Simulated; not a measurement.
**Elastic response of random alloy of the diamond Si-Ge line, x = 0.5 (64 atoms)**

Aim: relax random alloy of the diamond Si-Ge line, x = 0.5 (64 atoms), then change its volume and shape to read moduli from the stress.

Main program and level: unnamed code; Kohn-Sham DFT, PBE, PAW (set soft_2), plane waves.

## (1) Starting point

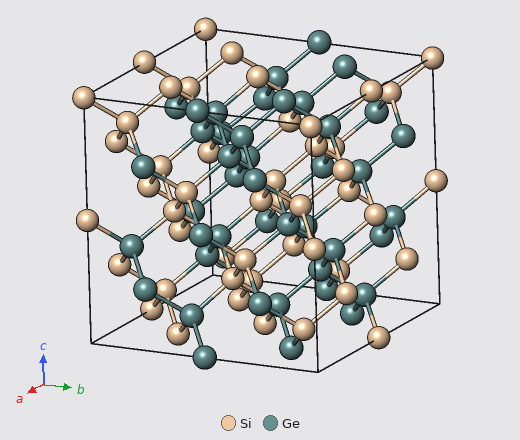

The starting structure, seen slightly off an axis (silicon light orange, germanium teal). Bonds to atoms that aren't drawn are left out. Some periodic images of atoms are drawn too.

The cell holds 64 atoms: 32 Si and 32 Ge. Cell: a = 11.229 Å, b = 11.229 Å, c = 11.229 Å, α = 90.0°, β = 90.0°, γ = 90.0°. It derives from Si (diamond Si-Ge) and Ge, repeated 2×2×2. Diamond Si-Ge: 64 atoms, 32 of 64 Si sites given to Ge at random, cell and internal coordinates interpolated linearly between the end members (Vegard's rule); not relaxed, displaced by a Gaussian of 0.02 Å. Lattice constants are starting values near those of PBE.

What the set-up can't give: Sampling is at Γ alone.

## (2) Single point at the start

The forces at the start show how far the geometry lies from a minimum of this functional.

File input.yaml:

```yaml
crystal:
  lattice:
    - [11.229, 0.0, 0.0]
    - [0.0, 11.229, 0.0]
    - [0.0, 0.0, 11.229]
  atoms:
    - { symbol: Si, position: [0.99926, 0.9999, 0.9962] }
    - { symbol: Si, position: [0.12792, 0.12181, 0.1235] }
    - { symbol: Ge, position: [0.0009, 0.24778, 0.24812] }
    - { symbol: Si, position: [0.12338, 0.37598, 0.37908] }
    - { symbol: Si, position: [0.25007, 0.99801, 0.25096] }
    - { symbol: Ge, position: [0.37394, 0.12497, 0.37709] }
    - { symbol: Si, position: [0.24867, 0.25002, 0.99844] }
    - { symbol: Si, position: [0.37472, 0.37546, 0.12324] }
    - { symbol: Si, position: [0.9994, 0.99958, 0.49886] }
    - { symbol: Ge, position: [0.12288, 0.12247, 0.62473] }
    - { symbol: Ge, position: [0.99952, 0.25397, 0.74566] }
    - { symbol: Ge, position: [0.1252, 0.37566, 0.87742] }
    - { symbol: Ge, position: [0.25089, 0.9985, 0.75] }
    - { symbol: Si, position: [0.37597, 0.12444, 0.87637] }
    - { symbol: Ge, position: [0.24667, 0.25308, 0.50261] }
    - { symbol: Ge, position: [0.3744, 0.37609, 0.62509] }
    - { symbol: Ge, position: [0.99852, 0.50016, 0.00178] }
    - { symbol: Si, position: [0.12432, 0.62433, 0.12487] }
    - { symbol: Ge, position: [0.00077, 0.75228, 0.24887] }
    - { symbol: Ge, position: [0.12591, 0.87538, 0.37169] }
    - { symbol: Si, position: [0.24925, 0.49976, 0.24993] }
    - { symbol: Ge, position: [0.37558, 0.62137, 0.37508] }
    - { symbol: Ge, position: [0.24879, 0.74744, 0.00093] }
    - { symbol: Ge, position: [0.37631, 0.87384, 0.1265] }
    - { symbol: Ge, position: [0.99932, 0.50012, 0.49804] }
    - { symbol: Si, position: [0.12782, 0.62026, 0.62484] }
    - { symbol: Ge, position: [0.00124, 0.74638, 0.74966] }
    - { symbol: Si, position: [0.12486, 0.87647, 0.87722] }
    - { symbol: Si, position: [0.24928, 0.49753, 0.75244] }
    - { symbol: Ge, position: [0.37717, 0.62418, 0.87562] }
    - { symbol: Si, position: [0.25068, 0.75101, 0.50036] }
    - { symbol: Ge, position: [0.37751, 0.8719, 0.62685] }
    - { symbol: Si, position: [0.50068, 0.99961, 0.00209] }
    - { symbol: Si, position: [0.62083, 0.12707, 0.12569] }
    - { symbol: Ge, position: [0.49798, 0.25077, 0.24946] }
    - { symbol: Ge, position: [0.6296, 0.37827, 0.37578] }
    - { symbol: Si, position: [0.74872, 0.99896, 0.24942] }
    - { symbol: Ge, position: [0.874, 0.12339, 0.37395] }
    - { symbol: Si, position: [0.74951, 0.24908, 0.99876] }
    - { symbol: Ge, position: [0.87335, 0.37954, 0.12238] }
    - { symbol: Si, position: [0.49818, 0.00077, 0.49942] }
    - { symbol: Si, position: [0.62575, 0.12642, 0.62725] }
    - { symbol: Ge, position: [0.50134, 0.24823, 0.75198] }
    - { symbol: Ge, position: [0.62186, 0.3748, 0.87411] }
    - { symbol: Si, position: [0.74811, 0.00105, 0.74967] }
    - { symbol: Si, position: [0.87682, 0.12236, 0.87651] }
    - { symbol: Si, position: [0.75089, 0.25023, 0.49747] }
    - { symbol: Si, position: [0.87455, 0.37225, 0.62129] }
    - { symbol: Si, position: [0.50584, 0.50173, 0.00319] }
    - { symbol: Ge, position: [0.62424, 0.62624, 0.12624] }
    - { symbol: Ge, position: [0.50107, 0.75001, 0.24959] }
    - { symbol: Ge, position: [0.62131, 0.87609, 0.37575] }
    - { symbol: Si, position: [0.75199, 0.49951, 0.2531] }
    - { symbol: Si, position: [0.8742, 0.62276, 0.37667] }
    - { symbol: Ge, position: [0.74917, 0.74777, 0.00022] }
    - { symbol: Si, position: [0.87635, 0.87543, 0.12589] }
    - { symbol: Si, position: [0.50732, 0.50146, 0.50273] }
    - { symbol: Si, position: [0.62146, 0.62565, 0.62638] }
    - { symbol: Si, position: [0.49935, 0.74844, 0.75071] }
    - { symbol: Ge, position: [0.62444, 0.87394, 0.87705] }
    - { symbol: Ge, position: [0.75238, 0.50054, 0.74919] }
    - { symbol: Ge, position: [0.87592, 0.62648, 0.87612] }
    - { symbol: Ge, position: [0.74741, 0.7494, 0.50064] }
    - { symbol: Si, position: [0.87611, 0.87671, 0.62635] }
kpoints:
  mp_grid: { grid: [1, 1, 1] }
hamiltonian:
  xc: pbe
scf:
  occupations: { method: fixed }
output:
  forces: true
```

Started as:

```bash
$ dft run input.yaml --threads 4 --pin off --max-ram 8192MiB --backend cpu --events-out ev --progress --plain --runs-dir out
```

Numbers of over 12 decimals in the logs are rounded to 6 here.

Log:

```text
[...]
Pseudopotentials: kind: paw
Pseudopotential: Si, paw, valence charge 4, recommended cutoff 420 eV (normal), Si.paw
Pseudopotential: Ge, paw, valence charge 14, recommended cutoff 420 eV (normal), Ge.paw
[... 5 lines on functional and potentials left out ...]
Crystal: 64 atoms, lattice volume = 1415.870 Å³
Basis set: ecut = 420 eV, 27633 PW (Γ), exchange–correlation on 160×160×160 points (8 copies of the dense FFT grid, shifted against one another)
Bands: 352, of which v1, the nominal top of the filled ones, is band 288 counted from 1 (287 counted from 0)
Symmetry: 1 space group operations
Space group: P1 (ITA 1), of the structure as read, at distance tolerance 1.1e-4 Å
k-points: 1
[... 5 lines on functional and potentials left out ...]
Initial density: superposition of atomic densities (neutral atoms: chi_scale 0, normalization atom), corrected by the library's trained network
Initial wavefunctions: pseudopotential atomic-orbital guess
[...]
SCF iter   1: F=—  HF=-157775.777544 eV  |F-HF|=—  |Δ(HF+E_count)|=         —  Δρ=1.97e-3  dr2=6.35e-2  ethr=1.77e-3  ⟨swp⟩=5.0  Hψ=1067  notcnv=0  defer=59
preconditioner: auto → Resta (q_TF=auto, 2.349 Å⁻¹)  ε∞=4.9  [insulator: Δε(μ)=0.462 eV  Ē_g=7.983 eV  n_scr=304 (ndim 8)  ℏωp=15.8 eV  f_vac=0.008  ε∞_Penn≈4.9]
[...]
SCF iter   7: F=—  HF=-157775.752352 eV  |F-HF|=—  |Δ(HF+E_count)|=   3.49e-6  Δρ=5.08e-6  dr2=3.49e-7  ethr=6.18e-10  ⟨swp⟩=2.0  Hψ=585  notcnv=0  defer=55
SCF iter   8: F=-157775.752353 eV  HF=-157775.752353 eV  |F-HF|=3.20e-8  |Δ(HF+E_count)|=   1.83e-7  Δρ=1.62e-6  dr2=3.96e-8  ethr=1.74e-11  ⟨swp⟩=4.0  Hψ=1210  notcnv=0
SCF 1 converged in 8 iterations: F = -157775.752353 eV  dr2 = 3.96e-8
[...]
SCF converged after 8 iterations
Free energy (F): -157775.752353 eV
Harris-Foulkes:  -157775.752353 eV  (|F-HF|=3.20e-8)
Internal energy: -157775.752353 eV  (E = F + TS)
E sigma→0 (E₀):  -157775.752353 eV
Fermi energy:    7.121729 eV
--- Per-component energies (eV) ---
[...]
Σ components = -157775.752353   (vs F -157775.752353, Δ=0.00e0)
--- Forces (eV/Å), atoms counted from 1 ---
  atom   1  Si     0.21253004    -0.12407638     0.62291630
  atom   2  Si    -0.03916015    -0.07314855    -0.20572625
  atom   3  Ge     0.42066269     0.32556768    -0.01577673
  atom   4  Si     0.27236299     0.01972130    -1.01038366
[...]
atom  64  Si    -0.16730884     0.11313843    -0.13958651
  max |Σ_I F_I| component: 6.46e-6 eV/Å
```

The job ended after 13 s (4 threads of Arm Neoverse V1, shared host; peak memory 1.6 GiB; 50 s of CPU time).

The column dr2 measures how far the density is from self-consistency, as an energy; F and HF (Harris–Foulkes) agree once it is small.

The r.m.s. force at the start is 0.35 eV/Å.

## (3) Cell and atoms relaxed

The cell is relaxed with the atoms, since the starting lattice needn't suit this functional.

File input.yaml:

```yaml
crystal:
  lattice:
    - [11.229, 0.0, 0.0]
    - [0.0, 11.229, 0.0]
    - [0.0, 0.0, 11.229]
  atoms:
    [... the 64 atom lines of step 2 ...]
kpoints:
  mp_grid: { grid: [1, 1, 1] }
hamiltonian:
  xc: pbe
scf:
  occupations: { method: fixed }
output:
  forces: true
relax:
  f_tol: 0.05
  max_steps: 150
  cell: {}
```

Log:

```text
[...]
Crystal: 64 atoms, lattice volume = 1415.870 Å³
Basis set: ecut = 420 eV, 27633 PW (Γ), exchange–correlation on 160×160×160 points (8 copies of the dense FFT grid, shifted against one another)
Bands: 352, of which v1, the nominal top of the filled ones, is band 288 counted from 1 (287 counted from 0)
Symmetry: 1 space group operations
[...]
k-points: 1
[...]
SCF iter   1: F=—  HF=-157775.777545 eV  |F-HF|=—  |Δ(HF+E_count)|=         —  Δρ=1.97e-3  dr2=6.35e-2  ethr=1.77e-3  ⟨swp⟩=5.0  Hψ=1067  notcnv=0  defer=59
[...]
SCF iter   7: F=—  HF=-157775.752352 eV  |F-HF|=—  |Δ(HF+E_count)|=   3.49e-6  Δρ=5.08e-6  dr2=3.48e-7  ethr=6.17e-10  ⟨swp⟩=2.0  Hψ=585  notcnv=0  defer=55
SCF iter   8: F=-157775.752353 eV  HF=-157775.752353 eV  |F-HF|=3.22e-8  |Δ(HF+E_count)|=   1.83e-7  Δρ=1.62e-6  dr2=3.96e-8  ethr=1.74e-11  ⟨swp⟩=4.0  Hψ=1210  notcnv=0
SCF 1 converged in 8 iterations: F = -157775.752353 eV  dr2 = 3.96e-8
[...]
relax step   1: F+E_penalty+E_count = -157775.75235259 eV  Δ(F+E_penalty+E_count) = +0.000e0 eV  max|allowed force component| = 1.010e0 eV/Å  Δτ_max = 0.0000 Å  P = -0.068 GPa  Ω = 1415.870 Å³  (8 SCF iters, dr2 threshold 1.00e-7 eV, accepted)
[...]
relax step   2: F+E_penalty+E_count = -157776.65390827 eV  Δ(F+E_penalty+E_count) = -9.016e-1 eV  max|allowed force component| = 1.640e-1 eV/Å  Δτ_max = 0.1145 Å  P = +0.003 GPa  Ω = 1412.201 Å³  energy of the carried Pulay correction = +5.269e-4 eV  (7 SCF iters, dr2 threshold 6.40e-6 eV, accepted)
[...]
relax step   3: F+E_penalty+E_count = -157776.68472418 eV  Δ(F+E_penalty+E_count) = -3.082e-2 eV  max|allowed force component| = 1.381e-2 eV/Å  Δτ_max = 0.0228 Å  P = +0.001 GPa  Ω = 1412.324 Å³  energy of the carried Pulay correction = +5.093e-4 eV  (6 SCF iters, dr2 threshold 1.68e-6 eV, accepted)
[...]
relax step   4: F+E_penalty+E_count = -157776.68550761 eV  Δ(F+E_penalty+E_count) = -7.834e-4 eV  max|allowed force component| = 1.555e-3 eV/Å  Δτ_max = 0.0034 Å  P = +0.001 GPa  Ω = 1412.318 Å³  energy of the carried Pulay correction = +5.101e-4 eV  (6 SCF iters, dr2 threshold 2.10e-8 eV, accepted)
[...]
relax step   5: F+E_penalty+E_count = -157776.68540178 eV  Δ(F+E_penalty+E_count) = +1.058e-4 eV  max|allowed force component| = 1.546e-3 eV/Å  Δτ_max = 0.0000 Å  P = +0.001 GPa  Ω = 1412.318 Å³  stress off target by 2.78e-3 GPa  SCF on the basis re-selected at this cell (its energy is not comparable with the rows above)  (5 SCF iters)
basis re-selected at this cell: Δ(F+E_penalty+E_count) = +1.058e-4 eV, ΔP = -0.000 GPa vs the last step (what re-selecting the basis moved, of the pressure what is left beyond the Pulay correction that the steps carried, after the strain that the cell walked since its last selection, [...]
SCF converged after 5 iterations
Free energy (F): -157776.685402 eV
[...]
Internal energy: -157776.685402 eV  (E = F + TS)
E sigma→0 (E₀):  -157776.685402 eV
Fermi energy:    7.117964 eV
[...]
Σ components = -157776.685402   (vs F -157776.685402, Δ=0.00e0)
--- Forces (eV/Å), atoms counted from 1 ---
  atom   1  Si     0.00029320    -0.00029464    -0.00059630
  atom   2  Si    -0.00085294    -0.00046499     0.00093543
  atom   3  Ge     0.00003899     0.00091028    -0.00039793
  atom   4  Si    -0.00027628    -0.00059937     0.00089623
[...]
atom  64  Si     0.00108430     0.00057708    -0.00007429
  max |Σ_I F_I| component: 1.36e-7 eV/Å
--- Stress (GPa, compression-positive) ---
        0.000523       0.002144      -0.000367
        0.002144       0.000588      -0.000139
       -0.000367      -0.000139       0.001160
  P = ⅓ Tr σ = 0.0008 GPa (0.008 kbar)
--- Relaxed structure (4 steps of the walk, 4 accepted, 1 SCFs on fresh bases) ---
  F+E_penalty+E_count = -157776.68540178 eV   max|allowed force component| = 1.546e-3 eV/Å   (the final SCF, on the basis selected at the relaxed cell)
  cell:  # Å, volume = 1412.3176 Å³
    - [11.221392, -0.00231182, -0.00211205]
    - [-0.00231182, 11.217314, -0.00111944]
    - [-0.00211205, -0.00111944, 11.220101]
  atoms:
    - { symbol: Si, position: [0.999524, 1.001061, 1.000700] }
    - { symbol: Si, position: [0.127104, 0.123079, 0.122703] }
    - { symbol: Ge, position: [0.00400806, 0.247984, 0.250025] }
    - { symbol: Si, position: [0.126468, 0.376862, 0.371473] }
[...]
- { symbol: Si, position: [0.875119, 0.878034, 0.625685] }
```

The job ended after 56 s (4 threads; peak memory 1.6 GiB).

The relaxation converged after 4 steps, with a largest force component of 0.0015 eV/Å.

## (4) Single point at the relaxed geometry

One more single point at the end of the walk gives the fuller output and checks the residual forces.

File input.yaml:

```yaml
crystal:
  lattice:
    - [11.22139, -0.00231, -0.00211]
    - [-0.00231, 11.21731, -0.00112]
    - [-0.00211, -0.00112, 11.2201]
  atoms:
    - { symbol: Si, position: [0.99952, 0.00106, 0.0007] }
    - { symbol: Si, position: [0.1271, 0.12308, 0.1227] }
    - { symbol: Ge, position: [0.00401, 0.24798, 0.25002] }
    - { symbol: Si, position: [0.12647, 0.37686, 0.37147] }
    - { symbol: Si, position: [0.24753, 0.00128, 0.24891] }
    - { symbol: Ge, position: [0.37582, 0.12224, 0.37394] }
    [... 52 atom lines left out ...]
    - { symbol: Si, position: [0.50225, 0.7477, 0.74825] }
    - { symbol: Ge, position: [0.62328, 0.87861, 0.87163] }
    - { symbol: Ge, position: [0.74821, 0.49898, 0.74681] }
    - { symbol: Ge, position: [0.87655, 0.62636, 0.8734] }
    - { symbol: Ge, position: [0.75171, 0.74908, 0.50212] }
    - { symbol: Si, position: [0.87512, 0.87803, 0.62568] }
kpoints:
  mp_grid: { grid: [1, 1, 1] }
hamiltonian:
  xc: pbe
scf:
  occupations: { method: fixed }
output:
  forces: true
  stress: true
  populations: true
  dos:
    method: { smearing: { sigma: 0.15 } }
    de: 0.1
    projected: { site_lists: { Ge: [Ge], Si: [Si] } }
  eigenvalues: true
  write_density: true
  write_potential: true
  volumetric_format: npy
```

Log:

```text
[...]
Crystal: 64 atoms, lattice volume = 1412.317 Å³
Basis set: ecut = 420 eV, 27609 PW (Γ), exchange–correlation on 160×150×150 points (8 copies of the dense FFT grid, shifted against one another)
Bands: 352, of which v1, the nominal top of the filled ones, is band 288 counted from 1 (287 counted from 0)
Symmetry: 1 space group operations
[...]
k-points: 1
[...]
SCF iter   1: F=—  HF=-157776.711200 eV  |F-HF|=—  |Δ(HF+E_count)|=         —  Δρ=2.03e-3  dr2=7.24e-2  ethr=1.77e-3  ⟨swp⟩=5.0  Hψ=1130  notcnv=0  defer=62
[...]
SCF iter   8: F=-157776.685401 eV  HF=-157776.685400 eV  |F-HF|=5.05e-8  |Δ(HF+E_count)|=   1.58e-8  Δρ=1.39e-6  dr2=2.85e-8  ethr=1.74e-11  ⟨swp⟩=19.0  Hψ=3104  notcnv=0
SCF 1 converged in 8 iterations: F = -157776.685401 eV  dr2 = 2.85e-8
[...]
SCF converged after 8 iterations
Free energy (F): -157776.685401 eV
[...]
Internal energy: -157776.685401 eV  (E = F + TS)
E sigma→0 (E₀):  -157776.685401 eV
Fermi energy:    7.117875 eV
[...]
--- Forces (eV/Å), atoms counted from 1 ---
  atom   1  Si     0.00075425    -0.00016556    -0.00125344
  atom   2  Si    -0.00011637    -0.00098417     0.00097670
  atom   3  Ge    -0.00023926     0.00144008     0.00002341
  atom   4  Si    -0.00077358    -0.00064088     0.00111115
  atom   5  Si     0.00057191     0.00059419    -0.00237341
  atom   6  Ge     0.00001170     0.00012572     0.00061983
  atom   7  Si    -0.00011656     0.00052759     0.00045348
  atom   8  Si    -0.00064825     0.00062204    -0.00008622
  atom   9  Si     0.00144501    -0.00054797    -0.00122098
  atom  10  Ge    -0.00080219     0.00033980    -0.00030292
  atom  11  Ge     0.00034869    -0.00028278    -0.00051761
  atom  12  Ge     0.00168118     0.00000252    -0.00050674
  atom  13  Ge     0.00009523    -0.00095588    -0.00032683
  atom  14  Si     0.00020449     0.00115716    -0.00006288
[...]
atom  63  Ge     0.00028302    -0.00001494    -0.00107233
  atom  64  Si     0.00086213     0.00121493     0.00115502
  max |Σ_I F_I| component: 6.88e-6 eV/Å
--- Stress (GPa, compression-positive) ---
        0.000681       0.002146      -0.000022
        0.002146       0.000746       0.000279
       -0.000022       0.000279       0.001290
  P = ⅓ Tr σ = 0.0009 GPa (0.009 kbar)
--- Band table (eV) ---
[...]
--- Löwdin populations: 64 sites ---
  site symbol       q [e]
     0     Si      3.9657
     1     Si      3.9454
     2     Ge     14.0220
[...]
63     Si      3.9331
  spilling = 0.003092 (of n_electrons = 576.000000)
```

Wall time 24 s (4 threads); peak memory 1.6 GiB.

The run gave:

* free energy: -157776.6854 eV
* free energy per atom: -2465.2607 eV/atom
* SCF cycles: 8
* pressure: 0.0009058 GPa
* r.m.s. force component: 0.00074 eV/Å
* longest force: 0.00259 eV/Å
* Fermi energy: 7.118 eV
* gap (highest filled to lowest empty level): 0.4308 eV
* spilling of the projection: 0.003092

## (5) Volume -3 %

The relaxed cell is scaled evenly and the atoms are relaxed again; the stress at the end gives one point of P(V).

input.yaml, the sections that differ from step 4:

```yaml
crystal:
  lattice:
    - [11.10803, -0.00229, -0.00209]
    - [-0.00229, 11.104, -0.00111]
    - [-0.00209, -0.00111, 11.10676]
  atoms:
    [... the 64 atom lines of step 4 ...]
output:
  forces: true
  eigenvalues: true
  stress: true
relax:
  f_tol: 0.05
  max_steps: 70
# kpoints, hamiltonian, scf: as in step 4
```

Log:

```text
Warning: output.stress: scf.convergence.dr2_threshold = 1e-7 eV (the SCF's general default) is looser than the 6.4e-9 eV advised for a printed stress (1e-10 eV for each atom of the cell: 64). What an SCF threshold leaves in a stress goes as its square root, and in the free energy as the threshold itself, and one threshold admits the most on a small cell: [...]
[...]
Crystal: 64 atoms, lattice volume = 1369.947 Å³
Basis set: ecut = 420 eV, 26865 PW (Γ), exchange–correlation on 150×150×150 points (8 copies of the dense FFT grid, shifted against one another)
Bands: 352, of which v1, the nominal top of the filled ones, is band 288 counted from 1 (287 counted from 0)
Symmetry: 1 space group operations
[...]
k-points: 1
[...]
SCF iter   1: F=—  HF=-157776.400617 eV  |F-HF|=—  |Δ(HF+E_count)|=         —  Δρ=2.29e-3  dr2=9.70e-2  ethr=1.77e-3  ⟨swp⟩=5.0  Hψ=1130  notcnv=0  defer=62
[...]
SCF iter   6: F=—  HF=-157776.365710 eV  |F-HF|=—  |Δ(HF+E_count)|=   1.03e-4  Δρ=1.65e-5  dr2=3.10e-6  ethr=1.09e-8  ⟨swp⟩=13.0  Hψ=1592  notcnv=0
SCF iter   7: F=-157776.365715 eV  HF=-157776.365716 eV  |F-HF|=7.08e-7  |Δ(HF+E_count)|=   5.45e-6  Δρ=6.02e-6  dr2=4.15e-7  ethr=5.38e-10  ⟨swp⟩=2.0  Hψ=1118  notcnv=0
SCF 1 converged in 7 iterations: F = -157776.365715 eV  dr2 = 4.15e-7
[...]
relax step   1: F+E_penalty+E_count = -157776.36571497 eV  Δ(F+E_penalty+E_count) = +0.000e0 eV  max|allowed force component| = 2.259e-2 eV/Å  Δτ_max = 0.0000 Å  (7 SCF iters, dr2 threshold 6.25e-5 eV, accepted)
[...]
SCF iter   2: F=-157776.365716 eV  HF=-157776.365715 eV  |F-HF|=1.94e-7  |Δ(HF+E_count)|=   9.22e-6  Δρ=2.14e-6  dr2=6.38e-8  ethr=1.74e-11  ⟨swp⟩=4.0  Hψ=1367  notcnv=0
SCF 2 converged in 2 iterations: F = -157776.365716 eV  dr2 = 6.38e-8
relax step   2: F+E_penalty+E_count = -157776.36571568 eV  Δ(F+E_penalty+E_count) = -7.081e-7 eV  max|allowed force component| = 2.261e-2 eV/Å  Δτ_max = 0.0000 Å  (2 SCF iters, accepted)
SCF converged after 2 iterations
Free energy (F): -157776.365716 eV
[...]
Internal energy: -157776.365716 eV  (E = F + TS)
E sigma→0 (E₀):  -157776.365716 eV
Fermi energy:    7.475028 eV
[...]
Σ components = -157776.365716   (vs F -157776.365716, Δ=0.00e0)
--- Forces (eV/Å), atoms counted from 1 ---
  atom   1  Si     0.00235308     0.01211909     0.00351457
  atom   2  Si    -0.00778496    -0.00303314    -0.00648719
  atom   3  Ge     0.00231812    -0.01202234    -0.00262953
  atom   4  Si    -0.01150587     0.00870579     0.01125534
[...]
atom  64  Si    -0.01734929    -0.00951843     0.00659706
  max |Σ_I F_I| component: 1.63e-5 eV/Å
--- Stress (GPa, compression-positive) ---
        2.494841      -0.001098      -0.003797
       -0.001098       2.480673       0.000861
       -0.003797       0.000861       2.490523
  P = ⅓ Tr σ = 2.4887 GPa (24.887 kbar)
--- Band table (eV) ---
[...]
--- Relaxed structure (2 steps of the walk, 2 accepted, 0 SCFs on fresh bases) ---
  F+E_penalty+E_count = -157776.36571568 eV   max|allowed force component| = 2.261e-2 eV/Å
  atoms:
    - { symbol: Si, position: [0.999520, 0.00106, 0.0007] }
    - { symbol: Si, position: [0.1271, 0.123080, 0.122700] }
    - { symbol: Ge, position: [0.00401, 0.247980, 0.250020] }
    - { symbol: Si, position: [0.126470, 0.376860, 0.371470] }
[...]
- { symbol: Si, position: [0.875120, 0.878030, 0.625680] }
```

Elapsed: 30 s, on 4 threads; peak memory 1.6 GiB; 1.9 min of CPU time.

The program notes that the SCF threshold is loose for the stress.

The relaxation converged after 2 steps, 1.0e-6 eV below its start, with a largest force component of 0.023 eV/Å.

Volume -3 %: the energy stands 0.320 eV above that of the reference, at a pressure of 2.49 GPa.

[end of part 1 of 2]

[Logs are printed without paths, hosts, clocks, repeated set-up lines and the standing remarks that a program may print on its own settings, such as how far it seeks lower states.]

[Hosts, paths, dates, database ids (printed as entryN), source tags and the programs' standing remarks are cut or masked in the printed files.]
